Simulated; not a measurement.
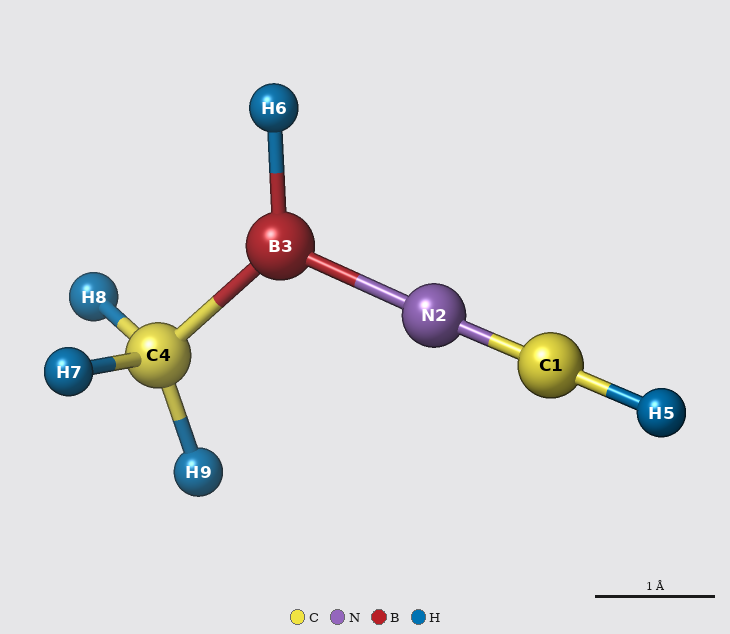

Atoms carry their numbers in the input. The species has charge +1 and is a spin singlet. Computed geometry: PBE0-D4/def2-TZVP optimisation. No frequency run is at hand to confirm it as a minimum.

Which atoms are bonded, and how long are the bonds?

```json
{"bond": "C1–N2", "length (Å)": "1.137"}
{"bond": "C1–H5", "length (Å)": "1.080"}
{"bond": "N2–B3", "length (Å)": "1.512"}
{"bond": "B3–C4", "length (Å)": "1.519"}
{"bond": "B3–H6", "length (Å)": "1.186"}
{"bond": "C4–H7", "length (Å)": "1.106"}
{"bond": "C4–H8", "length (Å)": "1.094"}
{"bond": "C4–H9", "length (Å)": "1.089"}
```

Time and hardware: a run of the PBE0-D4/def2-TZVP calculation behind this needed 54 s of wall time on 2 threads of Intel Xeon Platinum 8175M. Shared host; development build.
